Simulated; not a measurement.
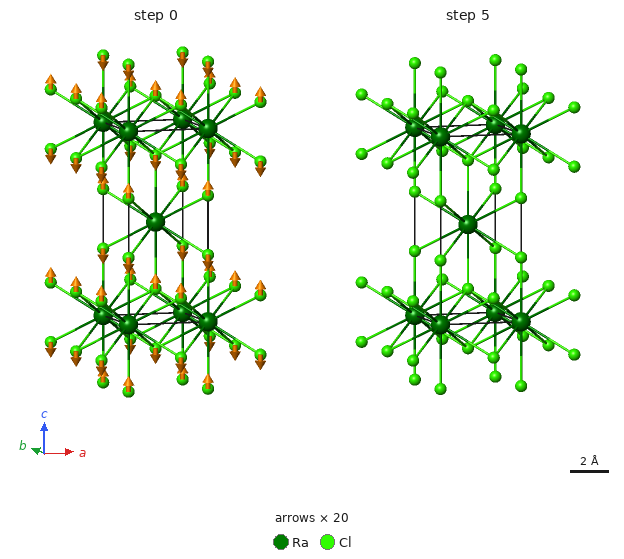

The structure of crystalline RaCl₂ (built on the MoSi2 type) (coarse preliminary run) before (left) and after (right) a relaxation, at one scale. The orange arrows give the displacements (the part carried along by the change of the cell is left out), 20 times their true length.

The picture is a ball-and-stick view of the conventional cell (2 times the calculation's cell), seen slightly off an axis. Lengths and directions refer to the drawn axes.

Case: volume 34.067 Å^3/atom.

The calculation used DFT PBE, scalar-relativistic, plane waves, PAW. Set-up: plane-wave cutoff 600 eV; k-point mesh 6 × 6 × 6; occupations gaussian; smearing width 0.05 eV; no spin polarisation; cell relaxed at fixed volume; force threshold 0.01 eV/Å; at most 40 steps.

Describe what moved and what it gained.

Answer. The largest moves relative to the cell, 0.043 Å, are those of Cl atoms. Ra stays in place. The drawn cell changes at constant volume: a = b 4.442 → 4.504 Å (+1.4 %), c 10.358 → 10.076 Å (−2.7 %). Among the contacts that change: Cl–Ra 3.586 → 3.446 Å, Cl–Ra 3.522 → 3.560 Å. The space group stays I4/mmm (No. 139). Over 4 accepted moves (5 points after the start) the energy falls by 3.9 meV per cell of the calculation. Largest force component: 0.031 eV/Å at the start, 0.0016 eV/Å at the end. Pressure: −2.68 GPa at the start and −2.67 GPa at the end. At 1 point the geometry stayed and the basis and grid were re-selected for the new cell (energy shift of less than 0.05 meV per cell of the calculation at most each time).

A run of the PBE fixed-volume relaxation behind this (3 atoms in its input) needed 13 s (wall time) on 2 threads of Arm Neoverse V1, with a peak memory of 0.71 GiB. Launch command: `dft run input.yaml --threads 2 --pin off --max-ram 3072MiB --backend cpu --events-out ev --progress --plain --runs-dir out`. The host was shared with other jobs. The program was a development build.
